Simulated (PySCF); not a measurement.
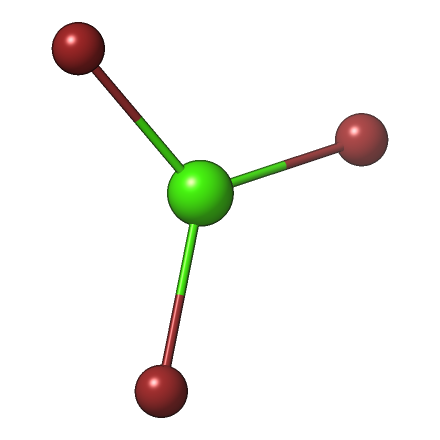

A ball-and-stick model of a molecule. Every bond is drawn as one stick, whatever its order. Colours: calcium green, bromine red.

Charge −1, singlet.

Identify the structure.

It has 4 atoms: 1 calcium and 3 bromine (CaBr3(-)). The point group is D3h. All atoms lie on one plane. Coordination: 1 Ca trigonal planar.

More results for the same structure follow; atom numbers are the same in all pictures, views and colours differ. The computed structure is the end point of a PBE0/def2-SVPD optimisation.

### Shape

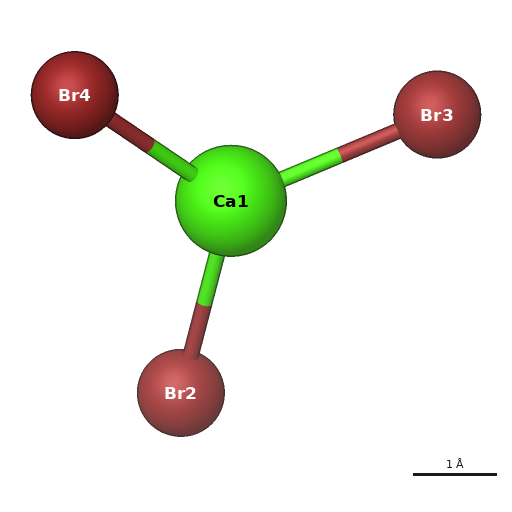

List the bonds and their lengths.

| bond | length (Å) |
| --- | --- |
| Ca1–Br2 | 2.710 |
| Ca1–Br3 | 2.710 |
| Ca1–Br4 | 2.710 |

### Charges

The questions are on atomic polar tensor charges. Level of theory: RKS-based PBE0, Ca def2-SVPD, Br def2-SVPD; non-relativistic; density fitting (PySCF 2.14.0).

Give the atomic polar tensor charges atom by atom.

```tsv
atom	value (e)
Ca1	1.44
Br2	−0.81
Br3	−0.81
Br4	−0.81
```

### Electronic properties

Properties computed with RKS-based PBE0, Ca def2-SVPD, Br def2-SVPD; non-relativistic; density fitting (PySCF 2.14.0).

> Give the mean static polarisability at this level.

110.7 bohr³.

> Estimate the HOMO energy (Kohn–Sham orbital).

−3.85 eV.

> Estimate the harmonic zero-point energy.

5.1 kJ/mol.

### Vibrations

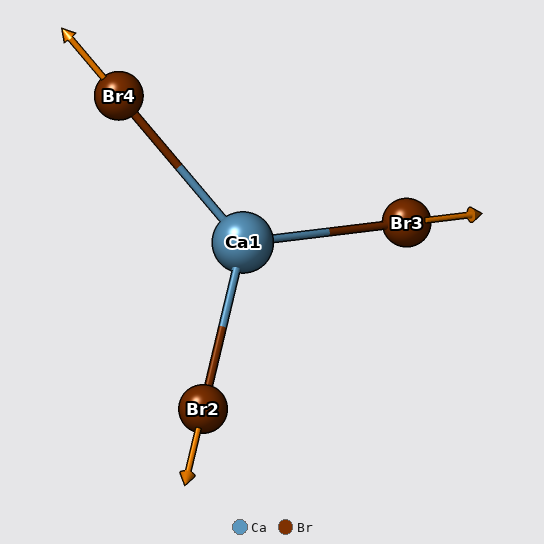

The arrows show one normal mode. Harmonic vibrations computed with RKS-based PBE0, Ca def2-SVPD, Br def2-SVPD; non-relativistic; density fitting (PySCF 2.14.0) at a stationary point of the same level.

> What kind of motion is it?

Mostly in-phase stretching of 3 Ca–Br bonds.

> Estimate its harmonic wavenumber.

146 cm⁻¹, infrared intensity 0.0 km/mol; it is mode 4 of 6 counted from the lowest.

Time and hardware: the PySCF run behind this (4 atoms in its input) took 56 s (wall time) on 4 threads (processor not recorded).
